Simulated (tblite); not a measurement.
**Geometry relaxation, with input and output: CH7BGeNO4**

CH7BGeNO4, multiplicity 2, SMILES C[O][Ge]([NH2])[O]B(O)O, computed with GFN2-xTB geometry optimisation, gas phase (tblite 0.8.0).

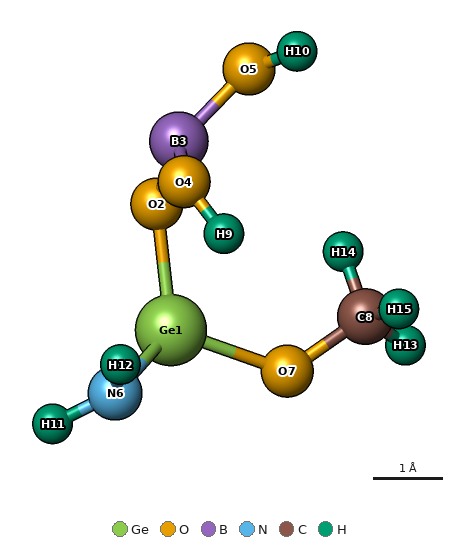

The input geometry (ball-and-stick view, seen at a tilt; atoms are numbered from 1 in the order of the input). Sticks mark near contacts. Bond lengths as drawn: B–O 1.48 to 1.53 Å, C–H 1.00 to 1.06 Å, C–O 1.41 Å, Ge–N 1.92 Å, Ge–O 1.86 to 1.87 Å, H–N 1.02 to 1.05 Å and H–O 0.96 to 0.98 Å.

### Input file
```
{"job": {"kind": "relax", "xc": "GFN2-xTB", "basis": "xTB"}, "charge": 0, "multiplicity": 2}
Ge     0.001113     1.324980    -0.920881
O     -1.062257     0.493853    -2.202577
B     -0.659489    -0.634992    -3.070508
O      0.843276    -0.861550    -3.283220
O     -1.465268    -1.899041    -2.948113
N      1.710369     1.948054    -1.522721
O     -0.005936     0.501057     0.757720
C     -0.592796    -0.742352     1.078230
H      1.463154    -0.972604    -2.527859
H     -1.094317    -2.789080    -2.932036
H      1.741723     2.979581    -1.718838
H      2.242044     1.340128    -2.151882
H     -0.904798    -0.731972     2.024555
H     -1.410283    -0.891815     0.421800
H      0.101078    -1.492070     0.918118
```

The first line tells a small driver script what to run in tblite; the rest is the geometry in Å.

Command:
```bash
OMP_NUM_THREADS=1 python <driver script> task.json out
```

### Log
```
step      E/eV     max force
  0    -764.94004    4.539
  1    -765.90288    3.384
  2    -766.55563    2.047
  3    -766.70768    0.897
  4    -766.82214    0.789
  5    -766.89772    0.886
  6    -766.97944    0.782
  7    -767.05605    0.827
  8    -767.14156    0.884
  9    -767.21238    0.774
 10    -767.26922    0.663
 11    -767.31609    0.669
 12    -767.37204    0.703
 13    -767.42031    0.574
 14    -767.45008    0.495
 15    -767.47214    0.390
 16    -767.48264    1.048
 17    -767.51288    0.633
 18    -767.53203    0.447
 19    -767.55705    0.327
 20    -767.56367    0.285
 21    -767.57351    0.236
 22    -767.57650    0.263
 23    -767.57900    0.142
 24    -767.58205    0.136
 25    -767.58654    0.152
 26    -767.59095    0.185
 27    -767.59782    0.210
 28    -767.60620    0.239
 29    -767.61620    0.256
 30    -767.62573    0.218
 31    -767.63485    0.255
 32    -767.64542    0.302
 33    -767.65720    0.336
 34    -767.66695    0.404
 35    -767.67642    0.518
 36    -767.69008    0.263
 37    -767.70118    0.229
 38    -767.71479    0.287
 39    -767.72740    0.385
 40    -767.73564    0.181
 41    -767.73881    0.148
 42    -767.74093    0.143
 43    -767.74343    0.176
 44    -767.74604    0.154
 45    -767.74909    0.331
 46    -767.75351    0.228
 47    -767.76100    0.199
 48    -767.76522    0.159
 49    -767.76776    0.396
 50    -767.77319    0.199
 51    -767.77682    0.178
 52    -767.78138    0.369
 53    -767.78796    0.186
 54    -767.79376    0.181
 55    -767.80376    0.382
 56    -767.80965    0.215
 57    -767.81553    0.211
 58    -767.82639    0.486
 59    -767.83559    0.348
 60    -767.84341    0.203
 61    -767.85026    0.341
 62    -767.85477    0.159
 63    -767.85919    0.162
 64    -767.86422    0.195
 65    -767.86902    0.216
 66    -767.87458    0.210
 67    -767.87890    0.131
 68    -767.88195    0.158
 69    -767.88399    0.122
 70    -767.88570    0.132
 71    -767.88730    0.134
 72    -767.88922    0.132
 73    -767.89242    0.188
 74    -767.89623    0.217
 75    -767.90330    0.222
 76    -767.91257    0.224
 77    -767.92220    0.204
 78    -767.92932    0.232
 79    -767.92817    0.311
 80    -767.93628    0.152
 81    -767.93827    0.130
 82    -767.94231    0.168
 83    -767.94398    0.124
 84    -767.94621    0.130
 85    -767.94825    0.137
 86    -767.94969    0.153
 87    -767.95092    0.113
 88    -767.95197    0.068
 89    -767.95277    0.067
 90    -767.95341    0.059
 91    -767.95392    0.055
 92    -767.95438    0.056
 93    -767.95484    0.053
 94    -767.95538    0.064
 95    -767.95596    0.063
 96    -767.95664    0.068
 97    -767.95739    0.070
 98    -767.95810    0.064
 99    -767.95865    0.052
100    -767.95908    0.041
101    -767.95947    0.047
102    -767.95985    0.041
103    -767.96022    0.042
104    -767.96059    0.039
105    -767.96096    0.043
106    -767.96137    0.048
107    -767.96178    0.047
108    -767.96215    0.052
109    -767.96249    0.049
110    -767.96289    0.049
111    -767.96339    0.056
112    -767.96405    0.063
113    -767.96483    0.070
114    -767.96570    0.072
115    -767.96657    0.065
116    -767.96737    0.089
117    -767.96796    0.095
118    -767.96876    0.055
119    -767.96946    0.071
120    -767.96995    0.054
121    -767.97034    0.037
122    -767.97053    0.044
123    -767.97067    0.033
124    -767.97077    0.032
125    -767.97089    0.027
126    -767.97105    0.028
127    -767.97116    0.032
128    -767.97131    0.027
129    -767.97144    0.025
130    -767.97154    0.018
131    -767.97160    0.017
132    -767.97164    0.017
133    -767.97168    0.019
134    -767.97173    0.019
135    -767.97177    0.021
136    -767.97182    0.022
137    -767.97190    0.029
138    -767.97204    0.033
139    -767.97226    0.039
140    -767.97257    0.037
141    -767.97291    0.054
142    -767.97313    0.035
143    -767.97330    0.048
144    -767.97342    0.041
145    -767.97355    0.026
146    -767.97361    0.025
147    -767.97372    0.029
148    -767.97379    0.027
149    -767.97386    0.027
150    -767.97394    0.024
151    -767.97405    0.031
152    -767.97417    0.025
153    -767.97427    0.018
154    -767.97432    0.012
155    -767.97434    0.010
156    -767.97436    0.009
157    -767.97437    0.009
158    -767.97439    0.009
159    -767.97441    0.010
160    -767.97443    0.012
161    -767.97445    0.011
162    -767.97449    0.015
163    -767.97452    0.016
164    -767.97456    0.014
165    -767.97459    0.016
166    -767.97463    0.016
167    -767.97466    0.020
168    -767.97471    0.024
169    -767.97475    0.022
170    -767.97479    0.019
171    -767.97482    0.010
172    -767.97482    0.009
173    -767.97483    0.005
```

### Trajectory as extended XYZ (Å, eV, eV/Å), 7 of the 26 frames kept, from step=0 to step=173
```
15
Properties=species:S:1:pos:R:3:forces:R:3 step=0 energy=-764.94004
Ge    0.0011    1.3250   -0.9209   -0.7490   1.1860  -0.0410
O    -1.0623    0.4939   -2.2026    1.1570  -2.9630  -2.5930
B    -0.6595   -0.6350   -3.0705    1.0230  -1.7980   4.0390
O     0.8433   -0.8615   -3.2832   -1.9630   0.3340   0.2800
O    -1.4653   -1.8990   -2.9481    1.0590   2.9530  -0.4040
N     1.7104    1.9481   -1.5227    0.3920   0.5840   0.2390
O    -0.0059    0.5011    0.7577    0.5070  -0.0130  -0.1560
C    -0.5928   -0.7424    1.0782    0.5420   1.5110  -2.9920
H     1.4632   -0.9726   -2.5279   -1.2760   0.2810  -0.6800
H    -1.0943   -2.7891   -2.9320    0.3750   0.7520  -0.4210
H     1.7417    2.9796   -1.7188    0.0970  -1.6220  -0.0760
H     2.2420    1.3401   -2.1519   -0.3290   0.6910  -0.0570
H    -0.9048   -0.7320    2.0246   -1.2210   0.2310   3.8310
H    -1.4103   -0.8918    0.4218   -1.1220  -0.4160  -0.6980
H     0.1011   -1.4921    0.9181    1.5070  -1.7100  -0.2720
15
Properties=species:S:1:pos:R:3:forces:R:3 step=28 energy=-767.60620
Ge   -0.1791    1.4902   -0.8964    0.0270   0.0800   0.0960
O    -0.6165    0.3076   -2.1289   -0.0830  -0.1290  -0.1300
B    -0.4551   -0.9108   -2.6682   -0.0880  -0.1170   0.0130
O     0.7906   -1.3701   -2.9875    0.2100  -0.0210  -0.0690
O    -1.5079   -1.7261   -2.9259   -0.0980  -0.0250   0.0560
N     1.6137    1.9230   -1.4215    0.0360   0.0670  -0.0590
O     0.1770    0.4415    0.5778    0.0000  -0.1060   0.0290
C    -0.5599   -0.6782    0.9778    0.0550   0.0350   0.0100
H     1.4914   -0.7604   -2.7572    0.0230  -0.1210   0.0220
H    -1.2514   -2.5759   -3.2909   -0.0020   0.1610   0.0070
H     1.7750    2.9207   -1.5096    0.0780  -0.0910   0.0110
H     1.8425    1.4832   -2.3106   -0.0830   0.2160   0.0590
H    -0.9146   -0.5435    2.0049   -0.1500   0.0860  -0.0950
H    -1.3929   -0.8720    0.2896    0.0410  -0.0750   0.1720
H     0.0948   -1.5570    0.9683    0.0340   0.0380  -0.1210
15
Properties=species:S:1:pos:R:3:forces:R:3 step=56 energy=-767.80965
Ge   -0.1281    1.3693   -1.0970   -0.1150  -0.0170  -0.0830
O    -0.0450    0.0934   -2.3286   -0.0030  -0.0690  -0.0400
B    -0.3565   -1.1419   -2.7477    0.0540  -0.0490  -0.0490
O     0.6381   -2.0497   -2.9969   -0.0990   0.0110  -0.0690
O    -1.6332   -1.5548   -2.9735   -0.0030  -0.0650   0.0430
N     1.5046    2.2523   -1.4886    0.0380  -0.0850   0.0180
O     0.2486    0.4595    0.4618    0.0010   0.1860   0.0170
C    -0.4808   -0.6191    0.9694   -0.0340   0.0480  -0.0180
H     1.5145   -1.7034   -2.8528    0.1570   0.0380   0.0560
H    -1.6454   -2.4561   -3.3072   -0.0820   0.1620   0.0490
H     1.8661    2.8294   -0.7397   -0.0740   0.0150   0.0560
H     1.4198    2.8298   -2.3176    0.0370  -0.0040  -0.0010
H    -1.1132   -0.3120    1.8065    0.0610   0.1060   0.1080
H    -1.1311   -1.0722    0.2157    0.1330  -0.1460  -0.0850
H     0.2492   -1.3524    1.3180   -0.0710  -0.1320  -0.0010
15
Properties=species:S:1:pos:R:3:forces:R:3 step=84 energy=-767.94621
Ge   -0.1697    1.2354   -1.4202    0.0160  -0.0260  -0.0120
O     0.5031   -0.1763   -2.3420   -0.0050  -0.0200   0.0490
B    -0.1602   -1.2614   -2.7656    0.0350  -0.0470  -0.0530
O     0.4957   -2.3695   -3.2146   -0.0600  -0.0300  -0.0460
O    -1.5257   -1.2597   -2.7468    0.0140  -0.0450  -0.0140
N     1.3865    2.3093   -1.3847   -0.0110   0.0180   0.0370
O    -0.1002    0.7100    0.3343    0.0310  -0.0630  -0.0060
C    -0.4364   -0.5064    0.9348   -0.0010  -0.0310  -0.0380
H     1.4495   -2.2992   -3.2121   -0.0230   0.0500   0.0300
H    -1.9194   -2.0511   -3.1190    0.0220   0.0490   0.0570
H     1.5216    2.6612   -0.4439    0.0070   0.0500  -0.0130
H     1.4081    3.0940   -2.0253   -0.0210  -0.0300   0.0210
H    -1.2453   -0.3567    1.6528   -0.0410   0.0460   0.0740
H    -0.7469   -1.2709    0.2166    0.0400   0.0540  -0.1110
H     0.4471   -0.8866    1.4576   -0.0050   0.0250   0.0270
15
Properties=species:S:1:pos:R:3:forces:R:3 step=119 energy=-767.96946
Ge   -0.1100    1.1890   -1.3843    0.0050  -0.0540   0.0320
O     0.6229   -0.2047   -2.3251    0.0000   0.0310   0.0110
B    -0.1053   -1.2507   -2.7415    0.0140   0.0170  -0.0100
O     0.4464   -2.3594   -3.3044   -0.0320  -0.0500  -0.0150
O    -1.4622   -1.1961   -2.5906   -0.0520   0.0040   0.0150
N     1.3759    2.3420   -1.3302    0.0230   0.0180  -0.0170
O    -0.0216    0.6511    0.3630   -0.0320   0.0080  -0.0380
C    -0.4633   -0.5503    0.9216    0.0240   0.0070   0.0090
H     1.3985   -2.3367   -3.3726    0.0650   0.0290   0.0010
H    -1.9248   -1.9599   -2.9369   -0.0130  -0.0020   0.0110
H     1.3714    2.9187   -0.4978    0.0000  -0.0070  -0.0080
H     1.4756    2.9456   -2.1371    0.0110   0.0100   0.0030
H    -1.3884   -0.3937    1.4852   -0.0020   0.0010   0.0010
H    -0.6252   -1.3254    0.1671    0.0100   0.0040  -0.0120
H     0.3177   -0.8975    1.6054   -0.0220  -0.0170   0.0180
15
Properties=species:S:1:pos:R:3:forces:R:3 step=147 energy=-767.97372
Ge   -0.1056    1.2076   -1.3507    0.0170   0.0000  -0.0060
O     0.5977   -0.1510   -2.3562   -0.0050  -0.0090  -0.0020
B    -0.1146   -1.2245   -2.7293   -0.0080   0.0000  -0.0040
O     0.4462   -2.2965   -3.3546    0.0270   0.0020   0.0110
O    -1.4565   -1.2370   -2.4670    0.0020   0.0040   0.0040
N     1.4085    2.3252   -1.3126   -0.0010  -0.0050  -0.0190
O    -0.0118    0.6265    0.3799   -0.0030  -0.0010  -0.0030
C    -0.4895   -0.5746    0.9076   -0.0050  -0.0030   0.0180
H     1.3901   -2.2159   -3.4874   -0.0160   0.0040  -0.0070
H    -1.9097   -2.0216   -2.7771   -0.0080  -0.0030  -0.0010
H     1.3828    2.9950   -0.5549   -0.0010   0.0080   0.0230
H     1.5770    2.8266   -2.1761    0.0030   0.0090  -0.0070
H    -1.4878   -0.4421    1.3377    0.0070  -0.0050  -0.0110
H    -0.5180   -1.3709    0.1587   -0.0100  -0.0050   0.0000
H     0.1989   -0.8747    1.7039    0.0010   0.0050   0.0030
15
Properties=species:S:1:pos:R:3:forces:R:3 step=173 energy=-767.97483
Ge   -0.0956    1.2058   -1.3798   -0.0020   0.0010   0.0020
O     0.5988   -0.1623   -2.3774    0.0010  -0.0010   0.0000
B    -0.1173   -1.2399   -2.7320    0.0010   0.0010  -0.0010
O     0.4397   -2.3149   -3.3553    0.0030   0.0010   0.0010
O    -1.4551   -1.2521   -2.4510   -0.0010   0.0010   0.0010
N     1.4170    2.3277   -1.3261   -0.0030  -0.0040   0.0000
O    -0.0086    0.6339    0.3543    0.0010   0.0010  -0.0030
C    -0.4877   -0.5602    0.8974    0.0010   0.0020  -0.0010
H     1.3790   -2.2260   -3.5108    0.0010   0.0000   0.0000
H    -1.9128   -2.0396   -2.7471   -0.0020   0.0000   0.0000
H     1.4204    2.9098   -0.4976    0.0020   0.0010   0.0020
H     1.5355    2.9247   -2.1354   -0.0010   0.0000  -0.0020
H    -1.4999   -0.4305    1.2933   -0.0020   0.0010   0.0000
H    -0.4858   -1.3746    0.1678    0.0000   0.0000  -0.0010
H     0.1801   -0.8298    1.7215    0.0010  -0.0020   0.0020
```

### Summary

- outcome: converged
- total energy: −767.9748 eV
- hardware: 1 CPU thread, shared host
- wall time: 11 s
- peak memory: 0.18 GiB

Hardware used: one thread of Intel Xeon Platinum 8259CL. The machine was shared with other jobs.
